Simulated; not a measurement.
# AlP (honeycomb monolayer): converging the G0W0 gap, part 2 of 2

How do accuracy and time trade against each other in G0W0 on AlP (honeycomb monolayer)?

G0W0 on LDA, plane waves, PAW; PAW set soft_1. Known limits of the many-body steps: not at the basis limit; coarse mesh for a sheet.

So far. Step 4 (590 empty bands, screening to 90 eV): Against the run with 6×6×1 mesh, 274 empty bands, screening to 54 eV, PAW set soft_1 files, the gap moves by +0.07 eV.

## (5) 1084 empty bands, screening to 135 eV

Contents of input.yaml:

```yaml
crystal:
  lattice:
    - [3.8935174208, 0.0, 0.0]
    - [-1.9467587104, 3.3718849965, 0.0]
    - [0.0, 0.0, 23.2]
  atoms:
    - { symbol: Al, position: [0.3333333333, 0.6666666667, 0.4996058918] }
    - { symbol: P, position: [0.6666666667, 0.3333333333, 0.5003941082] }
  periodic: [true, true, false]
kpoints:
  mp_grid: { grid: [6, 6, 1] }
hamiltonian:
  xc: lda
  pseudopotentials: { kind: paw, paw: { folder: soft_1 }, xc_functional: pbe }
scf:
  occupations: { method: fixed }
gw:
  n_empty_bands: 1084
  ecut_chi: 135.0
  qp_bands: [v2, c2]
  qp_kpoints: band_edges
  screening: { model: contour_deformation }
```

On the command line:

```console
> dft run input.yaml --threads 4 --pin off --max-ram 17510MiB --backend cpu --events-out ev --progress --plain --runs-dir out
```

Numbers of over 12 decimals in the logs are rounded to 6 here.

What it wrote:

```text
[...]
Crystal: 2 atoms, lattice volume = 304.581 Å³
Basis set: ecut = 420 eV, 6005 PW (Γ)
Bands: 8, of which v1, the nominal top of the filled ones, is band 4 counted from 1 (3 counted from 0)
Symmetry: 6 space group operations
[...]
k-points: 7 of 36 (time reversal used)
[...]
1     6     -1.2171    -3.7425    -3.1633    -7.5697  0.7693    -0.5395    -0.5533  root
[...]
6     3     -9.1427   -15.4258     2.3292   -12.1557  0.6775   -10.1320   -10.0835  root
     6     4     -5.5417   -14.1007     1.0662   -12.0597  0.7202    -6.5466    -6.5165  root
     6     5     -2.9438    -4.8687    -3.3657    -8.9288  0.7454    -2.2348    -2.2493  root
     6     6     -0.2780    -2.9276    -3.4505    -7.0202  0.7568     0.3867     0.3640  root
[key lines of the parts left out:]
SCF converged after 8 iterations
Free energy (F): -1238.761194 eV
Fermi energy:    -5.541726 eV
```

Run time: 17 min. Hardware: 4 threads of Arm Neoverse V2, shared host; peak memory 14 GiB; 64 min of CPU time.

Numbers from this step:

- bands summed: 1088
- plane waves in the screening matrix: 1111
- G0W0 gap on the mesh: 4.113 eV
- k of the valence top: 0.3333, 0.3333, 0
- k of the conduction bottom: 0, -0.5, 0
- starting gap on the mesh: 2.271 eV
- least direct G0W0 gap on the computed points: 4.267 eV

Against the run with 6×6×1 mesh, 590 empty bands, screening to 90 eV, PAW set soft_1 files, the gap moves by +0.04 eV.

## (6) Changing the k mesh: 3×3×1 mesh, 274 empty bands, screening to 54 eV, PAW set soft_1 files

Only the mesh changes. It samples the long-range screening, which converges on its own terms. Bands and cutoff differ from the step before, so it is read against an earlier run that matches them.

input.yaml: that of step 5 with these lines changed.

```diff
@@ -10,3 +10,3 @@
 kpoints:
-  mp_grid: { grid: [6, 6, 1] }
+  mp_grid: { grid: [3, 3, 1] }
 hamiltonian:
@@ -17,4 +17,4 @@
 gw:
-  n_empty_bands: 1084
-  ecut_chi: 135.0
+  n_empty_bands: 274
+  ecut_chi: 54.0
   qp_bands: [v2, c2]
```

What it wrote:

```text
[...]
Crystal: 2 atoms, lattice volume = 304.581 Å³
Basis set: ecut = 420 eV, 6005 PW (Γ)
Bands: 8, of which v1, the nominal top of the filled ones, is band 4 counted from 1 (3 counted from 0)
Symmetry: 6 space group operations
[...]
k-points: 3 of 9 (time reversal used)
[...]
1     5     -2.9398    -5.9469    -3.8895   -10.7412  0.7341    -2.0082    -2.0350  root
     1     6     -1.8978    -5.2447    -3.5488    -9.4846  0.7288    -1.1895    -1.2067  root
     2     3     -9.1054   -15.3254     2.6139   -12.1306  0.6763    -9.7037    -9.6863  root
     2     4     -5.5023   -14.1721     1.5857   -12.0379  0.7150    -6.0595    -6.0507  root
     2     5     -2.9405    -4.7480    -3.5093    -8.9125  0.7352    -2.2719    -2.2853  root
     2     6     -0.2735    -2.9105    -3.4937    -6.9976  0.7469     0.3335     0.3199  root
[key lines of the parts left out:]
SCF converged after 8 iterations
Free energy (F): -1238.583674 eV
Fermi energy:    -5.502269 eV
```

It took 17 s on 4 threads; peak memory 1.6 GiB.

This step gave:

```yaml
bands_summed: 278
plane_waves_in_the_screening_matrix: 285
g0w0_gap_on_the_mesh: 3.765 eV
k_of_the_valence_top: 0.3333, 0.3333, 0
k_of_the_conduction_bottom: 0.3333, 0.3333, 0
starting_gap_on_the_mesh: 2.387 eV
least_direct_g0w0_gap_on_the_computed_points: 3.765 eV
```

Against the run with 6×6×1 mesh, 274 empty bands, screening to 54 eV, PAW set soft_1 files, the gap moves by −0.25 eV, while the start moved by +0.12 eV. A band edge is found at another k point on this mesh.

## (7) Side by side

Times are wall times on 4 threads of Arm Neoverse V2, shared host, good to a factor of about two.

| mesh | files | frequency | bands summed | cutoff (eV) | start (eV) | G0W0 (eV) | time | host memory (GiB) |
| --- | --- | --- | --- | --- | --- | --- | --- | --- |
| 6×6×1 | PAW set soft_1 | contour deformation | 101 | 27 | 2.271 | 3.933 | 11 s | 0.81 |
| 6×6×1 | PAW set soft_1 | contour deformation | 278 | 54 | 2.271 | 4.012 | 52 s | 2.1 |
| 6×6×1 | PAW set soft_1 | contour deformation | 594 | 90 | 2.271 | 4.078 | 4.1 min | 5.9 |
| 6×6×1 | PAW set soft_1 | contour deformation | 1088 | 135 | 2.271 | 4.113 | 17 min | 14 |
| 3×3×1 | PAW set soft_1 | contour deformation | 278 | 54 | 2.387 | 3.765 | 17 s | 1.6 |

How the two edges are built up, in eV (the quasiparticle level is the starting level plus Σx plus Σc less Vxc):

```
       run               edge  start      Σx     Σc     Vxc     Z     QP
 101 bands        valence top  -5.54  -14.10   1.62  -12.06  0.74  -5.97
 101 bands  conduction bottom  -3.01   -4.76  -2.89   -8.64  0.76  -2.03
 278 bands        valence top  -5.54  -14.10   1.34  -12.06  0.72  -6.24
 278 bands  conduction bottom  -3.27   -6.25  -3.39  -10.68  0.76  -2.23
 594 bands        valence top  -5.54  -14.10   1.16  -12.06  0.72  -6.42
 594 bands  conduction bottom  -3.27   -6.25  -3.50  -10.68  0.76  -2.34
1088 bands        valence top  -5.54  -14.10   1.07  -12.06  0.72  -6.52
1088 bands  conduction bottom  -3.27   -6.25  -3.56  -10.68  0.76  -2.40
```

 Where G0W0 reorders the edges (101 bands), the two states listed lie further apart at the start than the starting gap.

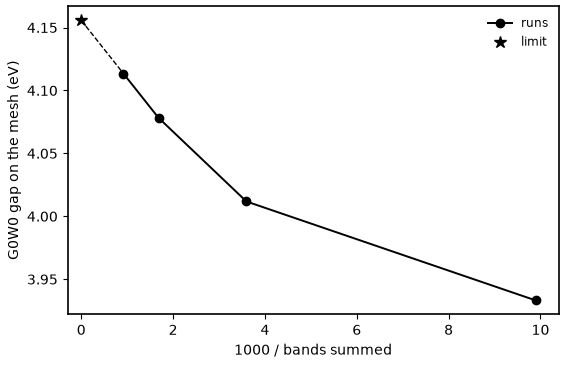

The gap against one over the number of bands; the dashed line carries the two highest rungs to the limit.

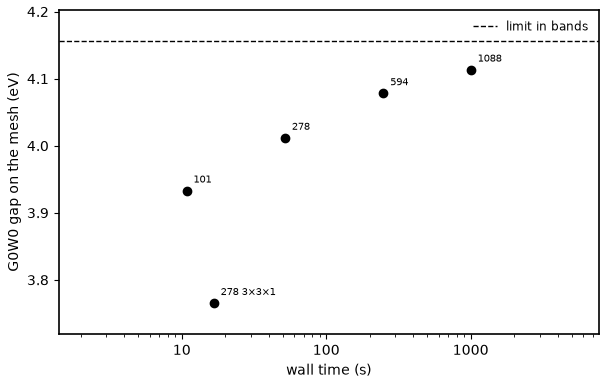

Result against wall time.

## (8) What came out

| Quantity | Value |
| --- | --- |
| 101 bands, 27 eV | 3.933 eV |
| 278 bands, 54 eV | 4.012 eV |
| 594 bands, 90 eV | 4.078 eV |
| 1088 bands, 135 eV | 4.113 eV |
| estimated limit in bands and cutoff | 4.16 eV |
| mesh and start | 6×6×1, LDA |

**Reading.** A line in one over the bands through the two highest rungs gives 4.16 eV, +0.04 eV from the top rung; the pair below gives 4.14 eV, in fair agreement. The rungs stand 0.22 eV (101 bands), 0.14 eV (278 bands), 0.08 eV (594 bands) and 0.04 eV (1088 bands) from it. From 101 to 1088 bands the gap moves by +0.18 eV while the time grows 93-fold. On the 3×3×1 mesh in place of 6×6×1 the gap differs by −0.25 eV, of which +0.12 eV is already in the start. The cheapest rung within 0.1 eV of this estimate is that with 594 bands (4.1 min). The mesh in the plane is coarse for a sheet; gap and any exciton binding can still move on denser ones.

[Paths, hosts, dates, memory and timing lines, banners, echoed tables and standing remarks are left out of the program output.]

[Logs are printed without paths, hosts, clocks, repeated set-up lines and the standing remarks that a program may print on its own settings, such as how far it seeks lower states.]

[Runs of the session that timed out or met a known fault of the program may be left out.]

[Cells called generated may have been cut or substituted from an entry of the Crystallography Open Database or the Materials Project.]

[Hosts, paths, dates, database ids (printed as entryN), source tags and the programs' standing remarks are cut or masked in the printed files.]
